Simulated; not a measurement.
# MnC6: stability and properties of the best candidate, part 3 of 4

Aim: test the lowest cell that a structure search found for MnC6, compute its properties.

DFT PBE, scalar-relativistic, plane waves, PAW.

## Step 5: The cell scaled to 0.97 of its volume

input.yaml reads:

```yaml
crystal:
  lattice:
    - [4.3036217079, 0.0, 0.0]
    - [-2.151810854, 3.7270457273, 0.0]
    - [0.0, 0.0, 7.8262335462]
  atoms:
    - { symbol: Mn, position: [0.3333333333, 0.6666666667, 0.0], spin: 3.26 }
    - { symbol: Mn, position: [0.6666666667, 0.3333333333, 0.0], spin: 3.26 }
    - { symbol: C, position: [0.6670819385, 0.0, 0.2436919545] }
    - { symbol: C, position: [0.6670819385, 0.6670819385, 0.2436919545] }
    - { symbol: C, position: [0.0, 0.6670819385, 0.2436919545] }
    - { symbol: C, position: [0.3329180615, 0.0, 0.2436919545] }
    - { symbol: C, position: [0.3329180615, 0.3329180615, 0.2436919545] }
    - { symbol: C, position: [0.0, 0.3329180615, 0.2436919545] }
    - { symbol: C, position: [0.6670819385, 0.0, 0.7563080455] }
    - { symbol: C, position: [0.6670819385, 0.6670819385, 0.7563080455] }
    - { symbol: C, position: [0.0, 0.6670819385, 0.7563080455] }
    - { symbol: C, position: [0.3329180615, 0.0, 0.7563080455] }
    - { symbol: C, position: [0.3329180615, 0.3329180615, 0.7563080455] }
    - { symbol: C, position: [0.0, 0.3329180615, 0.7563080455] }
basis:
  ecutwfc: 420
kpoints:
  mp_grid: { grid: [12, 12, 4] }
hamiltonian:
  xc: pbe
scf:
  occupations: { method: gaussian, width: 0.1 }
output:
  forces: true
  stress: true
  eigenvalues: true
  populations: true
magnetization:
  spin_polarized: true
relax:
  adjacent_minimum: "off"
  f_tol: 0.01
  max_steps: 30
  cell: { stress_tol: 0.1, fix: [volume] }
```

Command:

```sh
> dft run input.yaml --threads 1 --pin off --max-ram 2560MiB --backend cpu --events-out ev --progress --plain --runs-dir out
```

Standard output:

```text
Warning: RAYON_NUM_THREADS=4 ignored (pool sized by the plan → 1); use --threads N
Engine: dft, x86_64-unknown-linux-gnu
Pseudopotentials: kind: paw
Pseudopotential: Mn, paw, valence charge 15, recommended cutoff 420 eV (normal), Mn.paw
Pseudopotential: C, paw, valence charge 4, recommended cutoff 420 eV (normal), C.paw
Functional definition: PBE
  parameter kappa = 0.804
  parameter beta = 0.06672455060314922
  exchange = pbe_x(kappa = kappa, mu = beta*pi^2/3)
  correlation = pbe_c(beta = beta)
Crystal: 14 atoms, lattice volume = 125.531 Å³
Basis set: ecut = 420 eV, 2397 PW (Γ), exchange–correlation on 60×60×108 points (8 copies of the dense FFT grid, shifted against one another)
Bands: 57, of which v1, the nominal top of the filled ones, is band 39 counted from 1 (38 counted from 0)
Symmetry: 24 space group operations
Space group: P6/mmm (ITA 191), of the structure as read, at distance tolerance 5.0e-5 Å
Magnetic group: BNS 191.233 (UNI 1463), of the structure as read, at distance tolerance 5.0e-5 Å
k-points: 57 of 576
Non-local potential: Mn, projectors of the file, l = 0: 3, l = 1: 2, l = 2: 3, l = 3: 1
Non-local potential: C, projectors of the file, l = 0: 2, l = 1: 2, l = 2: 1
PAW form: soft (Blöchl's): semilocal exchange-correlation on the pseudo side does not see the compensation charge
PAW one-centre angular grid: Mn, 590 points (default); XC on 64 Gauss nodes
PAW one-centre angular grid: C, 110 points (default); XC on 64 Gauss nodes
Initial density: superposition of atomic densities (chi_scale 0.1, normalization cell, long waves kept (reshape's long-wave potential 0.95 eV rms))
Starting moments: Σ|m| = 6.52 μB on 2 of 14 sites
Initial wavefunctions: pseudopotential atomic-orbital guess
Functional: x = pbe(κ = 0.804, μ = 0.2195149727645171), c = pbe(β = 0.06672455060314922)
SCF iter   1: F=—  HF=-10805.048402 eV  |F-HF|=—  |Δ(HF+E_count)|=         —  Δρ=7.52e-2 (↑7.52e-2 ↓6.12e-2)  dr2=3.66e1  dr2_m=3.01e-1  M=6.040 μB ∫|m|=6.391 μB  β_m=0.30  ethr=3.10e-3  ⟨swp⟩=8.8  Hψ=33570  notcnv=0  defer=117
Mixer restart at iter 1: flushing history
preconditioner: auto → Kerker (q_TF=auto, 2.520 Å⁻¹)  [metal: Δε(μ)=0.010 eV  Ē_g=13.440 eV  σ=0.100 eV  W_gap=0.06  n_scr=36 (ndim 8)  ℏωp=26.1 eV  f_vac=0.099  D(μ)=2.38/eV (n_scr^D=10)]
spin=Collinear: Kerker preconditioning applied to the charge; magnetization (m = ρ↑ − ρ↓) channel mixes plain (no charge-response kernel on spin).
SCF iter   2: F=—  HF=-10806.800084 eV  |F-HF|=—  |Δ(HF+E_count)|=    1.75e0  Δρ=4.62e-2 (↑4.62e-2 ↓4.46e-2)  dr2=2.29e1  dr2_m=7.22e-2  M=5.981 μB ∫|m|=6.321 μB  β_m=0.56  ethr=3.10e-3  ⟨swp⟩=3.1  Hψ=13264  notcnv=0  defer=1115
SCF iter   3: F=—  HF=-10806.021361 eV  |F-HF|=—  |Δ(HF+E_count)|=   7.79e-1  Δρ=2.21e-2 (↑2.02e-2 ↓2.21e-2)  dr2=1.16e1  dr2_m=5.46e-3  M=5.870 μB ∫|m|=6.197 μB  β_m=0.58  ethr=3.10e-3  ⟨swp⟩=3.1  Hψ=12624  notcnv=0  defer=1144
SCF iter   4: F=—  HF=-10803.387987 eV  |F-HF|=—  |Δ(HF+E_count)|=    2.63e0  Δρ=2.06e-2 (↑2.06e-2 ↓1.28e-2)  dr2=2.68e0  dr2_m=4.68e-2  M=5.711 μB ∫|m|=6.088 μB  β_m=0.79  ethr=3.10e-3  ⟨swp⟩=3.9  Hψ=13953  notcnv=0  defer=1109
SCF iter   5: F=—  HF=-10803.924215 eV  |F-HF|=—  |Δ(HF+E_count)|=   5.36e-1  Δρ=1.06e-2 (↑7.16e-3 ↓1.06e-2)  dr2=7.50e-1  dr2_m=6.43e-3  M=5.678 μB ∫|m|=6.175 μB  β_m=0.90  ethr=3.10e-3  ⟨swp⟩=2.9  Hψ=9727  notcnv=0  defer=1102
SCF iter   6: F=—  HF=-10803.894291 eV  |F-HF|=—  |Δ(HF+E_count)|=   2.99e-2  Δρ=8.83e-3 (↑8.83e-3 ↓3.13e-3)  dr2=3.33e-1  dr2_m=1.37e-2  M=5.836 μB ∫|m|=6.329 μB  β_m=0.95  ethr=9.62e-4  ⟨swp⟩=2.8  Hψ=9796  notcnv=0  defer=1104
SCF iter   7: F=—  HF=-10803.916032 eV  |F-HF|=—  |Δ(HF+E_count)|=         —  Δρ=5.82e-3 (↑5.82e-3 ↓1.54e-3)  dr2=7.30e-2  dr2_m=6.87e-3  M=5.958 μB ∫|m|=6.483 μB  β_m=0.95  ethr=4.27e-4  ⟨swp⟩=2.1  Hψ=9719  notcnv=0  defer=1104
Mixer restart at iter 7: flushing history
SCF iter   8: F=—  HF=-10803.927444 eV  |F-HF|=—  |Δ(HF+E_count)|=   1.14e-2  Δρ=7.53e-3 (↑7.53e-3 ↓2.57e-3)  dr2=9.26e-2  dr2_m=7.97e-3  M=5.887 μB ∫|m|=6.428 μB  β_m=0.61  ethr=9.35e-5  ⟨swp⟩=2.1  Hψ=11872  notcnv=0  defer=1107
SCF iter   9: F=—  HF=-10803.909733 eV  |F-HF|=—  |Δ(HF+E_count)|=   1.77e-2  Δρ=1.49e-3 (↑1.49e-3 ↓1.03e-3)  dr2=1.07e-2  dr2_m=1.31e-4  M=5.928 μB ∫|m|=6.466 μB  β_m=0.84  ethr=9.35e-5  ⟨swp⟩=2.0  Hψ=10425  notcnv=0  defer=1107
SCF iter  10: F=—  HF=-10803.911713 eV  |F-HF|=—  |Δ(HF+E_count)|=   1.98e-3  Δρ=5.26e-4 (↑5.26e-4 ↓2.43e-4)  dr2=1.83e-3  dr2_m=6.87e-5  M=5.942 μB ∫|m|=6.486 μB  β_m=0.92  ethr=1.38e-5  ⟨swp⟩=2.0  Hψ=9476  notcnv=0  defer=1107
SCF iter  11: F=—  HF=-10803.911665 eV  |F-HF|=—  |Δ(HF+E_count)|=   4.84e-5  Δρ=2.39e-4 (↑9.91e-5 ↓2.39e-4)  dr2=6.57e-4  dr2_m=1.08e-5  M=5.944 μB ∫|m|=6.489 μB  β_m=0.96  ethr=2.34e-6  ⟨swp⟩=2.0  Hψ=8463  notcnv=0  defer=1107
SCF iter  12: F=—  HF=-10803.911624 eV  |F-HF|=—  |Δ(HF+E_count)|=   4.06e-5  Δρ=1.13e-4 (↑5.73e-5 ↓1.13e-4)  dr2=1.55e-4  dr2_m=1.51e-6  M=5.944 μB ∫|m|=6.488 μB  β_m=0.98  ethr=8.42e-7  ⟨swp⟩=2.0  Hψ=7950  notcnv=0  defer=1107
SCF iter  13: F=—  HF=-10803.911602 eV  |F-HF|=—  |Δ(HF+E_count)|=   2.21e-5  Δρ=1.43e-4 (↑1.29e-4 ↓1.43e-4)  dr2=8.68e-5  dr2_m=4.47e-7  M=5.943 μB ∫|m|=6.488 μB  β_m=0.99  ethr=1.98e-7  ⟨swp⟩=2.2  Hψ=8534  notcnv=0  defer=1107
SCF iter  14: F=—  HF=-10803.911521 eV  |F-HF|=—  |Δ(HF+E_count)|=   8.13e-5  Δρ=5.46e-5 (↑2.92e-5 ↓5.46e-5)  dr2=8.41e-6  dr2_m=2.30e-7  M=5.944 μB ∫|m|=6.489 μB  β_m=0.99  ethr=1.11e-7  ⟨swp⟩=2.0  Hψ=8071  notcnv=0  defer=1107
SCF iter  15: F=—  HF=-10803.911522 eV  |F-HF|=—  |Δ(HF+E_count)|=   1.27e-6  Δρ=1.61e-5 (↑5.95e-6 ↓1.61e-5)  dr2=4.75e-7  dr2_m=3.99e-8  M=5.944 μB ∫|m|=6.489 μB  β_m=1.00  ethr=1.08e-8  ⟨swp⟩=2.0  Hψ=7673  notcnv=0  defer=1107
SCF iter  16: F=—  HF=-10803.911522 eV  |F-HF|=—  |Δ(HF+E_count)|=   5.05e-8  Δρ=1.93e-6 (↑1.93e-6 ↓6.80e-7)  dr2=1.83e-8  dr2_m=1.09e-9  M=5.944 μB ∫|m|=6.489 μB  β_m=1.00  ethr=6.09e-10  ⟨swp⟩=2.0  Hψ=10453  notcnv=0  defer=1107
SCF iter  17: F=-10803.911522 eV  HF=-10803.911522 eV  |F-HF|=4.37e-11  |Δ(HF+E_count)|=   1.81e-9  Δρ=3.97e-7 (↑3.97e-7 ↓2.94e-7)  dr2=1.09e-9  dr2_m=1.85e-11  M=5.944 μB ∫|m|=6.489 μB  ethr=2.35e-11  ⟨swp⟩=14.2  Hψ=35295  notcnv=0
SCF 1 converged in 17 iterations: F = -10803.911522 eV  dr2 = 1.09e-9
relax step   1: F+E_penalty+E_count = -10803.91152206 eV  Δ(F+E_penalty+E_count) = +0.000e0 eV  max|allowed force component| = 5.876e-2 eV/Å  Δτ_max = 0.0000 Å  P = +7.969 GPa  Ω = 125.531 Å³  fix = [volume]  reactions: volume +7.969 GPa  (17 SCF iters, dr2 threshold 1.00e-7 eV, accepted)
[... 22 lines left out ...]
relax step   2: F+E_penalty+E_count = -10803.99008289 eV  Δ(F+E_penalty+E_count) = -7.856e-2 eV  max|allowed force component| = 3.167e-2 eV/Å  Δτ_max = 0.0299 Å  P = +3.101 GPa  Ω = 125.531 Å³  energy of the carried Pulay correction = -6.336e-17 eV  fix = [volume]  reactions: volume +3.101 GPa  (11 SCF iters, dr2 threshold 1.40e-6 eV, accepted)
[... 13 lines left out ...]
relax step   3: F+E_penalty+E_count = -10804.00252421 eV  Δ(F+E_penalty+E_count) = -1.244e-2 eV  max|allowed force component| = 8.639e-3 eV/Å  Δτ_max = 0.0209 Å  P = +0.389 GPa  Ω = 125.531 Å³  energy of the carried Pulay correction = +1.267e-16 eV  fix = [volume]  reactions: volume +0.389 GPa  (8 SCF iters, dr2 threshold 1.40e-6 eV, accepted)
[... 12 lines left out ...]
relax step   4: F+E_penalty+E_count = -10804.00231415 eV  Δ(F+E_penalty+E_count) = +2.101e-4 eV  max|allowed force component| = 7.882e-2 eV/Å  Δτ_max = 0.0045 Å  P = +0.369 GPa  Ω = 125.531 Å³  energy of the carried Pulay correction = -6.336e-17 eV  fix = [volume]  (8 SCF iters, dr2 threshold 7.71e-8 eV, rejected (line search))
[... 15 lines left out ...]
relax step   5: F+E_penalty+E_count = -10804.00272717 eV  Δ(F+E_penalty+E_count) = -2.030e-4 eV  max|allowed force component| = 4.216e-3 eV/Å  Δτ_max = 0.0022 Å  P = +0.409 GPa  Ω = 125.531 Å³  energy of the carried Pulay correction = -1.901e-16 eV  fix = [volume]  reactions: volume +0.409 GPa  (11 SCF iters, accepted)
[... 15 lines left out ...]
relax step   6: F+E_penalty+E_count = -10804.00288909 eV  Δ(F+E_penalty+E_count) = -1.619e-4 eV  max|allowed force component| = 4.248e-3 eV/Å  Δτ_max = 0.0000 Å  P = +0.413 GPa  Ω = 125.531 Å³  fix = [volume]  reactions: volume +0.413 GPa  stress off target by 3.22e-2 GPa on what of the cell is left free  SCF on the basis re-selected at this cell (its energy is not comparable with the rows above)  (9 SCF iters)
basis re-selected at this cell: Δ(F+E_penalty+E_count) = -1.619e-4 eV, ΔP = +0.004 GPa vs the last step (what re-selecting the basis moved, of the pressure what is left beyond the Pulay correction that the steps carried, after the strain that the cell walked since its last selection, with what the two solves' SCF thresholds leave and, on support functions, any second-order correction that the steps lacked; it is no measure of the basis error at this ecutwfc). This SCF's stress stands 3.22e-2 GPa from its target on what of the cell is left free (relax.cell.stress_tol is 1.00e-1 GPa) and its largest allowed force component is 4.25e-3 eV/Å (relax.f_tol is 1.00e-2 eV/Å): within both
SCF converged after 9 iterations
Magnetization: 6.0316 μB (42.0158 up, 35.9842 down)
Absolute magnetization: 6.6193 μB (∫|ρ↑−ρ↓|, with the PAW one-centre terms)
Spin contamination: 0.3822 ħ² per cell (⟨S²⟩ above its minimum at these occupations)
Per-site moments (μB) at R_I (Å): [(2.9566062452756916, 0.9930684216792957), (2.9566062452756916, 0.9930684216792955), (-0.00467194933636737, 0.5968372198222198), (-0.004671949336367368, 0.59683721982222), (-0.004671949336367379, 0.5968372198222199), (-0.004671949336367441, 0.5968372198222199), (-0.0046719493363673705, 0.5968372198222199), (-0.004671949336367365, 0.5968372198222198), (-0.004671949336367471, 0.5968372198222199), (-0.004671949336367423, 0.59683721982222), (-0.004671949336367311, 0.5968372198222199), (-0.004671949336367359, 0.5968372198222199), (-0.004671949336367267, 0.5968372198222199), (-0.004671949336367355, 0.5968372198222199)]
Free energy (F): -10804.002889 eV
Harris-Foulkes:  -10804.002889 eV  (|F-HF|=1.82e-12)
Internal energy: -10803.990723 eV  (E = F + TS)
E sigma→0 (E₀):  -10803.996806 eV
Entropy (-TS):   -0.012166 eV (-0.869 meV/atom)
Fermi energy:    10.737438 eV
--- Per-component energies (eV) ---
  E_band       = -591.202539
  E_kinetic    = 1710.912651
  E_local      = -8919.470320  (includes V_loc(G=0)·N_el)
  E_nonlocal   = 823.927876
  E_hartree    = 3749.865556
  E_xc         = -803.912839
  E_vxc        = -1005.502683  (∫ρ·V_xc dr)
  E_paw        = -3805.162024  (= ΣΔE_a)
  E_vpaw       = -700.801264  (= ΣTr[D̂ρ^β])
  E_aug_tail   = 0.000070  (compensation charges beyond the density's cutoff)
  E_ewald      = -3560.151695
  E_smearing   = -0.012166  (= −TS)
  E_closure    = -0.000000  (closes the sum)
  Σ components = -10804.002889   (vs F -10804.002889, Δ=0.00e0)
--- Forces (eV/Å), atoms counted from 1 ---
  atom   1  Mn     0.00000000    -0.00000000    -0.00000000
  atom   2  Mn    -0.00000000     0.00000000     0.00000000
  atom   3  C     -0.00205772    -0.00000000     0.00424775
  atom   4  C     -0.00102886    -0.00178204     0.00424775
  atom   5  C      0.00102886    -0.00178204     0.00424775
  atom   6  C      0.00205772     0.00000000     0.00424775
  atom   7  C      0.00102886     0.00178204     0.00424775
  atom   8  C     -0.00102886     0.00178204     0.00424775
  atom   9  C     -0.00205772    -0.00000000    -0.00424775
  atom  10  C     -0.00102886    -0.00178204    -0.00424775
  atom  11  C      0.00102886    -0.00178204    -0.00424775
  atom  12  C      0.00205772     0.00000000    -0.00424775
  atom  13  C      0.00102886     0.00178204    -0.00424775
  atom  14  C     -0.00102886     0.00178204    -0.00424775
  max |Σ_I F_I| component: 2.56e-17 eV/Å
--- Stress (GPa, compression-positive) ---
        0.429032      -0.000000       0.000000
       -0.000000       0.429032       0.000000
        0.000000       0.000000       0.380658
  P = ⅓ Tr σ = 0.4129 GPa (4.129 kbar)
--- Band table (eV; the first three rows and the last of 114) ---
  k-point 0 ↑: bands = ["-69.8338", "-69.7666", "-38.7976", "-38.7334", "-38.6693", "-38.6693", "-38.4281", "-38.4281", "-10.1776", "-9.9532", "-3.5017", "-3.5017", "-3.4297", "-3.4297", "-3.2682", "-3.2682", "-3.2212", "-3.2212", "-1.4323", "-1.1851", "-1.0835", "-0.9436", "0.6260", "2.0739", "6.0671", "6.0671", "6.2018", "6.2018", "6.6589", "6.6589", "7.1600", "7.1600", "7.2019", "7.4740", "7.4740", "7.8642", "7.8642", "9.4956", "9.6647", "9.6647", "10.5621", "10.5621", "10.8318", "10.8318", "11.6909", "11.6909", "11.9726", "16.9782", "17.0681", "17.0681", "17.3457", "17.3457", "17.9592", "18.3059", "18.9857", "18.9857", "19.4536"]
[... 3 lines left out ...]
--- Relaxed structure (5 steps of the walk, 4 accepted, 1 SCFs on fresh bases) ---
  F+E_penalty+E_count = -10804.00288909 eV   max|allowed force component| = 4.248e-3 eV/Å   (the final SCF, on the basis selected at the relaxed cell)
  cell:  # Å, volume = 125.5312 Å³
    - [4.3460102825082005, 2.915180401960927e-11, 5.210023404446812e-30]
    - [-2.1730051412793467, 3.763755309745911, 6.72660105290725e-19]
    - [0.0, 1.41248470408142e-18, 7.674312568050676]
  atoms:
    - { symbol: Mn, position: [0.3333333333333334, 0.6666666666666669, -2.61236201704085e-19] }
    - { symbol: Mn, position: [0.6666666666666669, 0.33333333333333337, -2.61236201704085e-19] }
    - { symbol: C, position: [0.6670789955368227, -2.6597332167834184e-19, 0.2504605402504315] }
    - { symbol: C, position: [0.6670789955368227, 0.6670789955368227, 0.2504605402504315] }
    - { symbol: C, position: [-4.6997168116426564e-20, 0.6670789955368227, 0.2504605402504315] }
    - { symbol: C, position: [0.3329210044631774, -2.6339018970221967e-19, 0.25046054025043146] }
    - { symbol: C, position: [0.3329210044631774, 0.33292100446317735, 0.2504605402504315] }
    - { symbol: C, position: [-2.780257278374534e-17, 0.3329210044631773, 0.2504605402504315] }
    - { symbol: C, position: [0.6670789955368227, 2.600136565447166e-19, 0.7495394597495686] }
    - { symbol: C, position: [0.6670789955368227, 0.6670789955368227, 0.7495394597495686] }
    - { symbol: C, position: [-1.4064583572535566e-19, 0.6670789955368227, 0.7495394597495686] }
    - { symbol: C, position: [0.3329210044631774, 2.625967885208388e-19, 0.7495394597495686] }
    - { symbol: C, position: [0.3329210044631774, 0.33292100446317735, 0.7495394597495686] }
    - { symbol: C, position: [-2.789622145135427e-17, 0.3329210044631773, 0.7495394597495686] }
--- Löwdin populations: 14 sites ---
  site symbol       q [e]    m [muB]
     0     Mn     14.3330     3.1244
     1     Mn     14.3330     3.1244
     2      C      4.0621    -0.0176
     3      C      4.0621    -0.0176
     4      C      4.0621    -0.0176
     5      C      4.0621    -0.0176
     6      C      4.0621    -0.0176
     7      C      4.0621    -0.0176
     8      C      4.0621    -0.0176
     9      C      4.0621    -0.0176
    10      C      4.0621    -0.0176
    11      C      4.0621    -0.0176
    12      C      4.0621    -0.0176
    13      C      4.0621    -0.0176
  spilling = 0.007544 (of n_electrons = 78.000000)
```

It took 6.5 min on 1 thread of Intel Xeon Platinum 8375C at 2.90GHz (Ice Lake), shared host; peak memory 0.88 GiB.

Relaxation path:

```
step  energy from step 1 (eV/cell)  largest force component (eV/Å)  pressure (GPa)  volume (Å³)
   1                        0.0000                          0.0588            7.97       125.53
   2                       -0.0786                          0.0317            3.10       125.53
   3                       -0.0910                          0.0086            0.39       125.53
   4                       -0.0908                          0.0788            0.37       125.53
   5                       -0.0912                          0.0042            0.41       125.53
   6                       -0.0914                          0.0042            0.41       125.53
```

Step 1 is the start. Step 6 repeats the geometry before it on a plane-wave basis chosen anew for that cell, so its energy need not be comparable with the rows above. Step 4 was tried and not accepted.

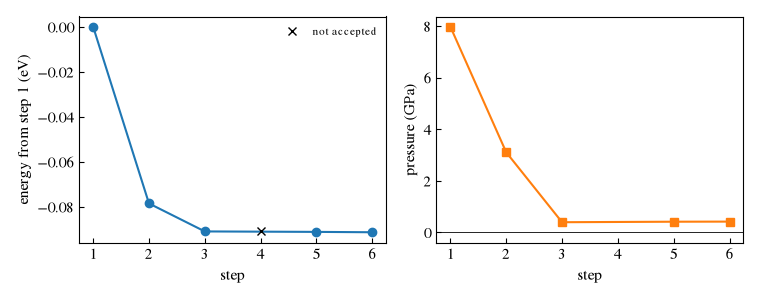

Energy and pressure along the relaxation.

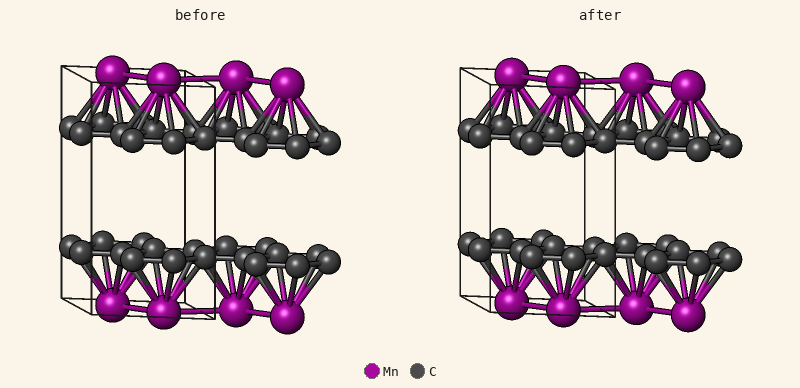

Before and after, at one scale.

|  | before | after | change |
| --- | --- | --- | --- |
| a (Å) | 4.304 | 4.346 | +1.0 % |
| b (Å) | 4.304 | 4.346 | +1.0 % |
| c (Å) | 7.826 | 7.674 | -1.9 % |
| volume (Å³/atom) | 8.97 | 8.97 | 0.0 % |
| shortest distance (Å) | 1.433 | 1.447 | +1.0 % |
| space group (0.01 Å) | P6/mmm | P6/mmm | same |

Forces and stress were held to the start's 24 operations: a distortion of lower symmetry was not tested.

Site by site:

| atom | moment in the atom's sphere (μB) | Löwdin electrons |
| --- | --- | --- |
| Mn1 | 2.96 | 14.33 |
| Mn2 | 2.96 | 14.33 |
| C3 | 0.00 | 4.06 |
| C4 | 0.00 | 4.06 |
| C5 | 0.00 | 4.06 |
| C6 | 0.00 | 4.06 |
| C7 | 0.00 | 4.06 |
| C8 | 0.00 | 4.06 |
| C9 | 0.00 | 4.06 |
| C10 | 0.00 | 4.06 |
| C11 | 0.00 | 4.06 |
| C12 | 0.00 | 4.06 |
| C13 | 0.00 | 4.06 |
| C14 | 0.00 | 4.06 |

The Löwdin counts miss 0.59 of the 78 electrons, which the atomic orbitals do not span, so they are no charges.

[end of part 3 of 4]
